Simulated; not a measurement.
# CH4Cl2Sn: molecular dynamics, part 2 of 2

The plan is to follow the molecule's vibrations and see whether its bonds hold. The start is relaxed first. Runs: 150 steps of 0.25 fs under a Nosé-Hoover thermostat at 3000 K; 150 steps of 0.25 fs under a Langevin thermostat at 200 K. SMILES of the start: [CH3][SnH]([Cl])[Cl].

RKS B3LYP-D4/def2-SVP.

## 6. Positions and forces

Positions (Å) and forces (eV/Å):

```xyz
8
time_fs=4.8 T=1447 dE=1.2080
Sn   -0.039   -0.064    0.037    1.208    2.224   -0.916
C    -0.012    0.014    2.061   -1.954    1.466    4.816
H    -1.242   -0.173    2.444    3.688   -0.112   -0.846
H     0.781   -0.728    2.360   -1.166   -0.057    0.181
H     0.288    0.974    2.734   -0.623   -1.689   -2.143
Cl    2.209   -0.010   -0.755   -0.009    0.159    0.059
Cl   -1.117    1.893   -0.737   -0.096   -0.115   -0.151
H    -0.450   -1.442   -0.621   -1.047   -1.876   -0.999
8
time_fs=9.5 T=871 dE=1.6602
Sn   -0.035   -0.053    0.045    1.170   -0.926   -3.779
C    -0.054    0.034    2.016    5.712   -1.545   -1.016
H    -0.969   -0.136    2.198   -7.627   -1.999    1.994
H     0.586   -0.814    2.220   -0.047   -0.929    0.489
H     0.249    0.711    2.688    1.558    3.763    2.011
Cl    2.223   -0.030   -0.764   -0.133    0.277    0.079
Cl   -1.135    1.886   -0.728   -0.190   -0.093   -0.300
H    -0.295   -1.760   -0.633   -0.442    1.452    0.521
8
time_fs=14.0 T=752 dE=1.7551
Sn   -0.029   -0.043    0.047    1.179   -1.451   -4.394
C    -0.060    0.035    1.996   -2.522   -1.564    5.435
H    -1.306   -0.299    2.177    3.244    1.465    0.047
H     0.367   -1.011    2.181    0.044    1.298    0.515
H     0.360    0.864    2.751   -1.098   -1.788   -1.850
Cl    2.234   -0.048   -0.772   -0.207    0.349    0.083
Cl   -1.153    1.878   -0.721   -0.166   -0.055   -0.338
H    -0.246   -1.835   -0.571   -0.475    1.746    0.503
8
time_fs=18.8 T=1910 dE=0.8617
Sn   -0.021   -0.035    0.042    1.447    0.595   -1.836
C    -0.103    0.007    2.053   -2.647   -2.490    0.230
H    -1.197   -0.225    2.200    0.368    1.296    0.351
H     0.175   -1.023    2.252    1.380   -0.200    0.745
H     0.326    0.806    2.568    0.690    1.276    1.327
Cl    2.245   -0.065   -0.780   -0.303    0.355    0.117
Cl   -1.173    1.870   -0.715   -0.103   -0.028   -0.318
H    -0.300   -1.594   -0.419   -0.832   -0.805   -0.616
8
time_fs=23.5 T=2565 dE=0.3675
Sn   -0.010   -0.025    0.033    1.060    0.425   -0.086
C    -0.161   -0.054    2.124   -0.195    1.648    0.951
H    -1.259    0.090    2.332    0.797   -0.341   -0.006
H     0.221   -1.031    2.474   -0.052    0.424    0.186
H     0.371    0.870    2.531   -0.393   -1.319   -0.081
Cl    2.255   -0.080   -0.787   -0.472    0.262    0.175
Cl   -1.194    1.862   -0.712   -0.008    0.062   -0.227
H    -0.536   -1.508   -0.389   -0.738   -1.160   -0.912
8
time_fs=28.0 T=1541 dE=1.1794
Sn    0.003   -0.016    0.024   -0.840   -2.433    0.168
C    -0.203   -0.093    2.199   -1.505    2.461    1.330
H    -1.439    0.310    2.495    3.617   -1.843   -0.807
H     0.279   -0.988    2.719   -1.192    0.732   -0.667
H     0.398    0.807    2.549   -0.476   -0.779   -0.174
Cl    2.261   -0.093   -0.793   -0.524    0.192    0.192
Cl   -1.214    1.854   -0.710    0.091    0.189   -0.144
H    -0.882   -1.624   -0.526    0.829    1.481    0.101
8
time_fs=32.8 T=1048 dE=1.5804
Sn    0.014   -0.010    0.015   -1.693   -2.494    0.807
C    -0.267   -0.099    2.292    8.498   -1.482   -3.944
H    -1.094    0.242    2.550   -8.720    2.766    2.190
H     0.145   -0.871    2.887    0.044   -1.883    0.223
H     0.413    0.679    2.561    0.869    1.268    0.225
Cl    2.265   -0.105   -0.799   -0.503    0.164    0.210
Cl   -1.235    1.847   -0.709    0.196    0.329   -0.070
H    -1.092   -1.480   -0.662    1.309    1.333    0.359
8
time_fs=37.5 T=1243 dE=1.4471
Sn    0.023   -0.009    0.007   -0.853   -0.582    1.850
C    -0.265   -0.100    2.350   -0.996    2.169    1.471
H    -1.464    0.328    2.742    3.596   -1.180   -1.581
H    -0.031   -1.014    3.022   -0.208    0.967   -1.539
H     0.524    0.733    2.617   -1.551   -1.345   -0.042
Cl    2.265   -0.116   -0.803   -0.412    0.150    0.211
Cl   -1.254    1.842   -0.708    0.296    0.564    0.023
H    -1.045   -1.079   -0.735    0.128   -0.744   -0.393
```

Reading of run 1. Against a set 3000 K the second half averages 1759 K with a spread of 358 K; 126 meV/atom has gone into potential energy, and a thermostat that acts over some 100 fs has not made it up in 38 fs. The conserved energy strays from its start by at most 0.67 meV/atom, 0.4 % of the mean kinetic energy, which is good for a step of 0.25 fs. The bonding pattern survives the run.

## 7. Run 2

150 steps of 0.25 fs under a Langevin thermostat at 200 K, from the relaxed start.

input.yaml

```yaml
crystal:
  periodic: [false, false, false]
  atoms:
    - { symbol: Sn, position_ang: [-0.041265, -0.072937, 0.026546] }
    - { symbol: C, position_ang: [0.007111, 0.01112, 2.172985] }
    - { symbol: H, position_ang: [-0.978815, -0.262329, 2.573525] }
    - { symbol: H, position_ang: [0.772682, -0.684842, 2.54215] }
    - { symbol: H, position_ang: [0.259052, 1.038615, 2.466444] }
    - { symbol: Cl, position_ang: [2.196051, 0.011313, -0.745378] }
    - { symbol: Cl, position_ang: [-1.09908, 1.899634, -0.746724] }
    - { symbol: H, position_ang: [-0.797737, -1.393775, -0.762448] }
basis:
  gaussian: { orbitals: def2-SVP }
hamiltonian:
  xc: b3lyp
  dispersion: d4
md:
  timestep: 0.25
  n_steps: 150
  ensemble: nvt_langevin
  temperature: 200.0
  initial_velocities: maxwell_boltzmann
  seed: 729754
  friction: 0.05
```

Started as:

```sh
$ dft run input.yaml --threads 2 --pin off --max-ram 3072MiB --backend cpu --events-out ev --progress --plain --runs-dir out
```

Output, shortened:

```text
Warning: RAYON_NUM_THREADS=2 ignored (pool sized by the plan → 2); use --threads N
[...]
Functional definition: B3LYP
[...]
1087 factors; integrals over basis functions are off by at most 3.2e-4 eV
[...]
mean field -31975.37706898 eV, -1175.0734335961 hartree, gradient 5.3e-5 eV, S^2 0.000000; 0 other end points of the search recorded, 0 dependent functions left out
[...]
reference -31975.37733077 eV, -1175.0734432164 hartree; 33, 33 occupied and 63, 63 virtual orbitals, 1087 factors
md step     0: t =     0.00 fs  T =   175.0 K  F+E_penalty+E_count = -31975.70724758 eV  E_kin = 0.180964 eV  (26 SCF iters)
[...]
md step    18: t =     4.50 fs  T =   182.4 K  F+E_penalty+E_count = -31975.63656178 eV  E_kin = 0.188659 eV  (22 SCF iters)
[...]
md step    36: t =     9.00 fs  T =   130.4 K  F+E_penalty+E_count = -31975.57666413 eV  E_kin = 0.134843 eV  (22 SCF iters)
[...]
md step    54: t =    13.50 fs  T =   128.8 K  F+E_penalty+E_count = -31975.59980196 eV  E_kin = 0.133184 eV  (23 SCF iters)
[...]
md step    72: t =    18.00 fs  T =   144.0 K  F+E_penalty+E_count = -31975.57296201 eV  E_kin = 0.148907 eV  (23 SCF iters)
md step    73: t =    18.25 fs  T =   142.6 K  F+E_penalty+E_count = -31975.56479437 eV  E_kin = 0.147506 eV  (23 SCF iters)
md step    74: t =    18.50 fs  T =   136.6 K  F+E_penalty+E_count = -31975.55826886 eV  E_kin = 0.141279 eV  (22 SCF iters)
```

## 8. The output, continued: dynamics from the start

The log, continued, shortened:

```text
md step    75: t =    18.75 fs  T =   123.8 K  F+E_penalty+E_count = -31975.55401860 eV  E_kin = 0.128020 eV  (22 SCF iters)
[...]
md step    94: t =    23.50 fs  T =   162.4 K  F+E_penalty+E_count = -31975.60239144 eV  E_kin = 0.167985 eV  (23 SCF iters)
[...]
md step   113: t =    28.25 fs  T =   129.3 K  F+E_penalty+E_count = -31975.62762388 eV  E_kin = 0.133657 eV  (22 SCF iters)
[...]
md step   132: t =    33.00 fs  T =   213.5 K  F+E_penalty+E_count = -31975.61585883 eV  E_kin = 0.220751 eV  (24 SCF iters)
[...]
md step   149: t =    37.25 fs  T =   257.7 K  F+E_penalty+E_count = -31975.59278846 eV  E_kin = 0.266461 eV  (23 SCF iters)
[...]
md step   150: t =    37.50 fs  T =   290.5 K  F+E_penalty+E_count = -31975.60058729 eV  E_kin = 0.300379 eV  (27 SCF iters)
Total energy: -31975.60084589 eV, -1175.0816572459 hartree
Atom 0 at    -0.019672    -0.085716     0.047062 Å, force     0.258963     0.472127     0.026949 eV/Å
Atom 1 at    -0.019870     0.205490     2.160550 Å, force    -0.699592    -1.315669     0.668995 eV/Å
Atom 2 at    -0.883338    -0.347142     2.614628 Å, force     0.027754     0.657842    -0.485508 eV/Å
Atom 3 at     0.804430    -0.325136     2.632850 Å, force     0.766656     0.177179    -0.045086 eV/Å
Atom 4 at    -0.038786     1.261562     2.419879 Å, force     0.001790     0.290093     0.006219 eV/Å
Atom 5 at     2.224908    -0.072080    -0.769445 Å, force    -0.300506    -0.029372     0.099166 eV/Å
Atom 6 at    -1.089577     1.870866    -0.740503 Å, force     0.007213     0.091831    -0.135480 eV/Å
Atom 7 at    -0.860389    -1.366050    -0.661628 Å, force    -0.062277    -0.344031    -0.135255 eV/Å
Dipole moment:    -0.225785    -0.433436     0.541024 e Å
```

Run time: 6.6 min. Hardware: 2 threads of Arm Neoverse V1, shared host; peak memory 0.22 GiB.

## 9. What the atoms did

The trajectory, every 11 steps (energies from step 0):

| time (fs) | T (K) | potential energy change (meV/atom) |
| --- | --- | --- |
| 0.0 | 175 | 0.0 |
| 2.8 | 140 | 11.3 |
| 5.5 | 157 | 9.4 |
| 8.2 | 121 | 19.0 |
| 11.0 | 167 | 7.6 |
| 13.8 | 126 | 13.5 |
| 16.5 | 205 | 10.1 |
| 19.2 | 127 | 19.6 |
| 22.0 | 193 | 13.8 |
| 24.8 | 128 | 12.4 |
| 27.5 | 140 | 9.5 |
| 30.2 | 117 | 11.3 |
| 33.0 | 213 | 11.4 |
| 35.8 | 212 | 21.1 |
| 37.5 | 290 | 13.3 |

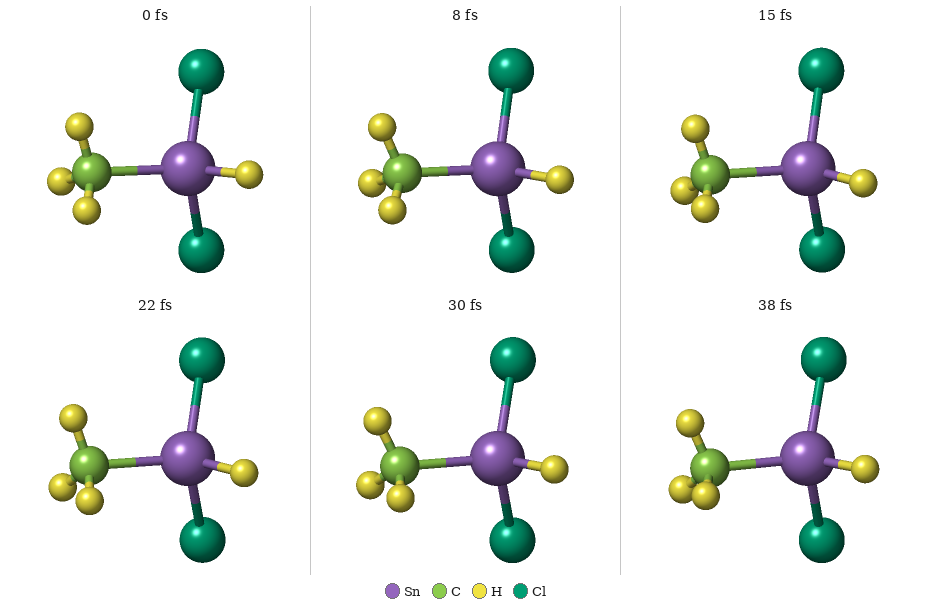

The system at six times, viewed from a chosen angle. Sticks join atoms within a bonding distance in each frame.

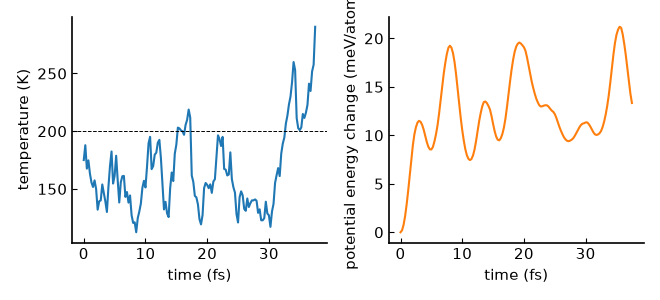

Traces against time; each panel has its own scale. The dashed line is the set temperature.

## 10. Snapshots as a file

Extended XYZ, with forces in eV/Å:

```xyz
8
time_fs=4.8 T=155 dE=0.0684
Sn   -0.045   -0.076    0.032   -0.047   -0.393   -0.424
C    -0.004    0.027    2.162    0.753   -0.203    0.435
H    -0.936   -0.272    2.631   -0.515   -0.069    0.016
H     0.809   -0.565    2.608   -0.008   -0.381   -0.332
H     0.257    1.037    2.455   -0.207    0.712   -0.054
Cl    2.212    0.008   -0.747   -0.290   -0.030    0.100
Cl   -1.096    1.897   -0.751    0.023   -0.011    0.016
H    -0.858   -1.410   -0.771    0.292    0.376    0.243
8
time_fs=9.5 T=151 dE=0.1065
Sn   -0.046   -0.077    0.033    0.064   -0.268   -0.355
C    -0.004    0.047    2.159    0.044    0.285    1.566
H    -0.958   -0.294    2.674    0.778    0.495   -0.743
H     0.830   -0.521    2.637   -0.290    0.028   -0.557
H     0.220    1.122    2.399   -0.452   -0.643   -0.142
Cl    2.225    0.011   -0.746   -0.479   -0.079    0.136
Cl   -1.087    1.897   -0.758    0.038    0.025    0.021
H    -0.933   -1.367   -0.721    0.298    0.156    0.074
8
time_fs=14.0 T=151 dE=0.1065
Sn   -0.041   -0.079    0.032    0.413    0.544    0.373
C    -0.009    0.079    2.183    0.458   -0.144   -1.050
H    -0.914   -0.271    2.616   -1.284   -0.412    0.365
H     0.803   -0.503    2.579    0.784   -0.358    0.267
H     0.119    1.121    2.389    0.197    0.993    0.317
Cl    2.229    0.013   -0.749   -0.492   -0.119    0.122
Cl   -1.081    1.895   -0.763    0.037    0.036   -0.016
H    -0.943   -1.322   -0.635   -0.113   -0.540   -0.377
8
time_fs=18.8 T=124 dE=0.1532
Sn   -0.033   -0.082    0.036    0.207    0.490    0.280
C    -0.008    0.114    2.195   -0.767    0.190    0.358
H    -1.004   -0.274    2.589    1.115    0.142   -0.389
H     0.861   -0.496    2.568   -0.677    0.777    0.030
H    -0.004    1.227    2.426    0.483   -1.196   -0.134
Cl    2.235    0.013   -0.753   -0.512   -0.149    0.119
Cl   -1.080    1.890   -0.764    0.036    0.017   -0.045
H    -0.972   -1.345   -0.609    0.115   -0.271   -0.221
8
time_fs=23.5 T=162 dE=0.1049
Sn   -0.028   -0.082    0.044    0.129    0.035   -0.080
C     0.007    0.139    2.198   -0.791   -0.769   -0.765
H    -0.968   -0.276    2.509    0.309   -0.243    0.228
H     0.871   -0.388    2.591    0.163   -0.173    0.337
H    -0.013    1.180    2.448    0.295    0.996    0.128
Cl    2.244    0.006   -0.762   -0.574   -0.141    0.128
Cl   -1.085    1.882   -0.763    0.018   -0.024   -0.060
H    -0.964   -1.422   -0.601    0.452    0.320    0.085
8
time_fs=28.0 T=140 dE=0.0777
Sn   -0.026   -0.083    0.050    0.410    0.077   -0.158
C     0.000    0.145    2.187    0.386    0.821    0.086
H    -0.944   -0.303    2.500   -0.140   -0.053    0.427
H     0.873   -0.319    2.664   -0.082   -0.348   -0.122
H     0.051    1.230    2.457   -0.303   -0.571   -0.351
Cl    2.241   -0.013   -0.767   -0.556   -0.097    0.134
Cl   -1.091    1.873   -0.756    0.008   -0.011   -0.066
H    -0.910   -1.424   -0.611    0.278    0.182    0.051
8
time_fs=32.8 T=207 dE=0.0869
Sn   -0.022   -0.085    0.050    0.618    0.604    0.088
C    -0.008    0.171    2.169    0.295   -0.790    1.054
H    -0.912   -0.342    2.564    0.068    0.509   -0.146
H     0.836   -0.334    2.700   -0.149    0.177   -0.608
H     0.035    1.233    2.451   -0.286   -0.022   -0.190
Cl    2.234   -0.038   -0.768   -0.435   -0.060    0.112
Cl   -1.093    1.869   -0.749    0.018    0.023   -0.081
H    -0.866   -1.373   -0.616   -0.129   -0.441   -0.228
8
time_fs=37.5 T=290 dE=0.1067
Sn   -0.020   -0.086    0.047    0.259    0.472    0.027
C    -0.020    0.205    2.161   -0.700   -1.316    0.669
H    -0.883   -0.347    2.615    0.028    0.658   -0.485
H     0.804   -0.325    2.633    0.767    0.177   -0.045
H    -0.039    1.262    2.420    0.002    0.290    0.006
Cl    2.225   -0.072   -0.769   -0.300   -0.029    0.099
Cl   -1.090    1.871   -0.741    0.007    0.092   -0.136
H    -0.860   -1.366   -0.662   -0.062   -0.344   -0.135
```

On run 2: Against a set 200 K the second half averages 171 K with a spread of 41 K. The bonding pattern survives the run.

## 11. Outcome

The summary covers parts 1 to 2.

```
                                     quantity                                     value
                      relaxation of the start                   5 moves, 0.082 eV lower
                                run 1: length                      150 steps of 0.25 fs
      run 1: temperature, first and last step                           3000 and 1243 K
              run 1: temperature, second half          mean 1759 K, from 1048 to 2565 K
         run 1: potential energy, second half  +126 meV/atom from this run's first step
run 1: largest change of the conserved energy                             0.67 meV/atom
                run 1: bonds formed or broken                                         0
                                run 2: length                      150 steps of 0.25 fs
      run 2: temperature, first and last step                             175 and 290 K
              run 2: temperature, second half             mean 171 K, from 117 to 290 K
         run 2: potential energy, second half   +14 meV/atom from this run's first step
                run 2: bonds formed or broken                                         0
```

In words: Mean temperatures of the second halves: 1759 K, 171 K. No bond formed or broke in any run. A run of 38 fs with 8 atoms shows the motion but fixes no equilibrium value. The nuclei move classically, without zero-point motion, which matters most for hydrogen.
